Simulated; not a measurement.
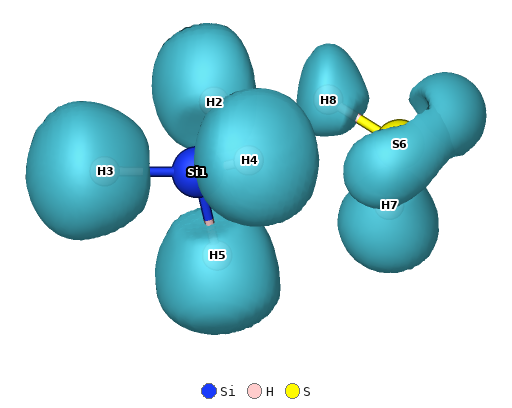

*SiH₄···H₂S. Isosurface of the ELF at 0.9 (cyan), seen at a tilt. Core shells and regions of very low density are left out.*

Not at a stationary point (largest force 0.8 eV/Å).

Theory: RKS B3LYP/def2-SVP.

| atom | x (Å) | y (Å) | z (Å) |
| --- | --- | --- | --- |
| Si | 0.2626 | 0.0458 | -0.1133 |
| H | 0.0470 | -0.1099 | 1.3348 |
| H | 1.7311 | -0.0243 | -0.3849 |
| H | -0.2469 | 1.3641 | -0.5741 |
| H | -0.3993 | -1.0719 | -0.8406 |
| S | -2.9020 | 0.1664 | 1.0404 |
| H | -3.0980 | -1.1396 | 0.7488 |
| H | -1.7689 | -0.1034 | 1.7799 |

> What do the ELF domains correspond to?

The ELF exceeds this value in six regions around hydrogen nuclei and one region wrapped around S (its lone pairs, merged into a ring or cap).

Values along some short contacts:
H2···H8 (1.87 Å): the ELF dips to about 0.10 between them. S–H (1.35 Å): the ELF climbs to about 1 towards the hydrogen, as it does in any bond to H.

Timing: the B3LYP/def2-SVP relaxation behind this (8 atoms in its input) needed 19 s (wall time) on one thread of Arm Neoverse V1, with a peak memory of 0.12 GiB. The host was shared, so the time is rough. The program was a development build.
